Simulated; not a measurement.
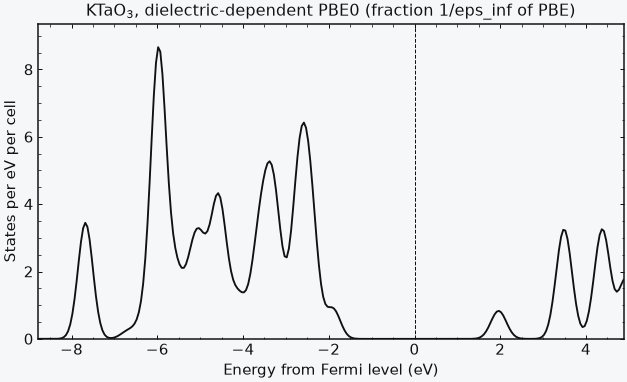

Density of states. Energies are counted from the Fermi level, put mid-gap where there is a gap. The curve is built from the levels of the k mesh with Gaussians 0.4 eV wide, which also blur the band edges.

Structure: KTaO3, space group Pm-3m, 5 atoms in the cell, cubic perovskite type; a = 3.99 Å, b = 3.99 Å, c = 3.99 Å, α = 90.00°, β = 90.00°, γ = 90.00°.

Method: DFT, dielectric-dependent PBE0 (fraction 1/eps_inf of PBE), plane waves, PAW, no spin polarisation, 4×4×4 k mesh, 420 eV cutoff.

Question: Is there a gap at the Fermi level, and how wide?

Answer: There is a gap; over the k points computed it is 3.76 eV (indirect; the smallest direct gap is 4.39 eV).

Question: How wide is the upper valence band?

Answer: The upper group of valence states starts about 5.9 eV under the valence-band top (which lies at −1.9 eV on this axis), with a gap beneath it; it holds about 18 electrons a cell.

Spin-orbit coupling is left out, which matters for Ta.

Run time: the run behind this (5 atoms in its input) needed 30 s of wall time on 4 threads of Arm Neoverse V1, with a peak memory of 1.1 GiB. The host was shared with other jobs. The program was a development build.
